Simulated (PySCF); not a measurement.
**C2H2Cl3F3Si: density, localisation and related maps**

Input

```
{"job": {"kind": "uv", "xc": "wB97X-D", "basis": "def2-SVPD", "ip": true, "dynamic": true}, "charge": 0, "multiplicity": 1}
F     -2.536917     0.143972    -0.916165
C     -1.501688    -0.482550    -0.330321
F     -1.253275    -1.587511    -1.037506
F     -1.902648    -0.862818     0.886138
Si    -0.002663     0.739209    -0.273928
C      1.516087    -0.110261     0.518981
Cl     1.130647    -0.617148     2.176978
Cl     1.998936    -1.515427    -0.454853
Cl     2.831561     1.096366     0.540611
H      0.338746     1.116001    -1.668049
H     -0.392363     1.897774     0.567945
```

Run with:

```sh
OMP_NUM_THREADS=1 python probes_run.py task.json out
```

Geometry: PBE0-D3(BJ)/def2-SVP.

All numbers below come from wB97X-D/def2-SVPD, SCF density, gas phase (PySCF).

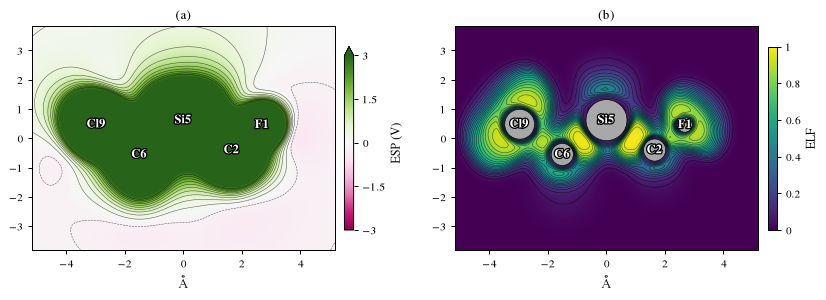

Figure 1. (a) molecular electrostatic potential; (b) ELF on the plane of atoms F1, C2 and Si5. Grey discs cover the atomic cores in the ELF map.

Question: What does the map show?

Answer:
- The plane passes through F, C, Si and Cl nuclei.
- C–F (1.34 Å): the ELF peaks at about 0.85 between the atoms: a polar covalent bond.
- C–Cl (1.79 Å): the ELF peaks at about 0.90 between the atoms, as expected for localised, covalent bonding.
- C–Si (1.91 Å): the ELF peaks at about 1 between the atoms (localised, covalent bonding).
- The ELF also peaks beside Cl9 and F1, away from the bonds: lone-pair regions.
- In this plane, outside the dense part of the molecule, the potential is most negative (−0.4 V) near F1.

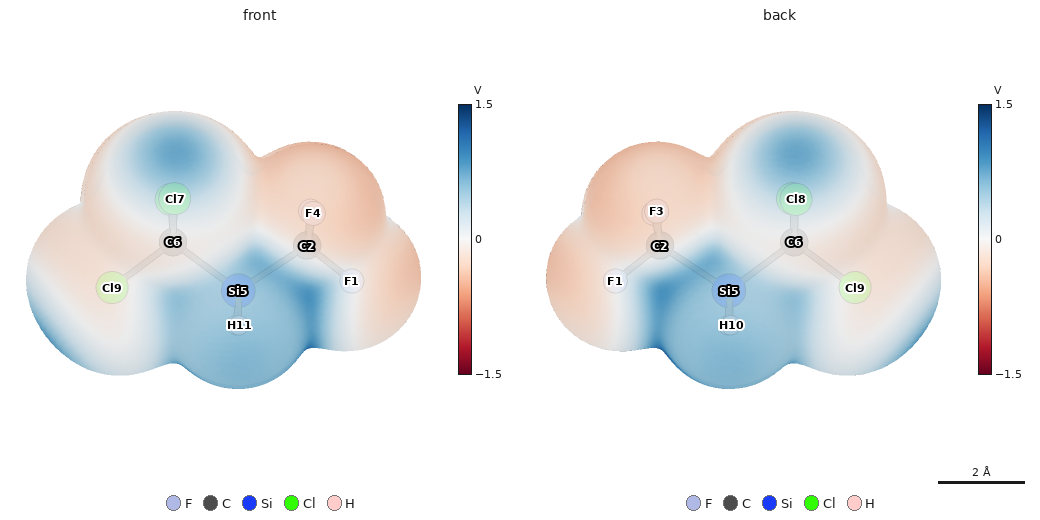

Figure 2. The molecular electrostatic potential painted on the density surface at 0.001 e/bohr³, seen from the front and from behind; red is negative and blue positive.

Question: Where is the surface potential most negative and most positive?

Answer: The most negative region (about −0.4 V, or −9 kcal/mol for a unit charge) lies over F1, F3 and F4, the most positive (about +1.2 V, or +28 kcal/mol for a unit charge) over Si5. Cl7 shows a σ-hole: about +0.7 V, or +16 kcal/mol for a unit charge at the tip opposite its bond, against about −0.2 V on its flanks. Cl8 shows a σ-hole: about +0.7 V, or +16 kcal/mol for a unit charge at the tip opposite its bond, against about −0.1 V on its flanks. Cl9 shows a σ-hole: about +0.8 V, or +18 kcal/mol for a unit charge at the tip opposite its bond, against about 0.0 V on its flanks.

Cost: the TDDFT wB97X-D/def2-SVPD run behind this (11 atoms in its input) took 7.9 min (wall time) on one thread of Arm Neoverse N1, with a peak memory of 1 GiB. The host was shared, so the time is rough.
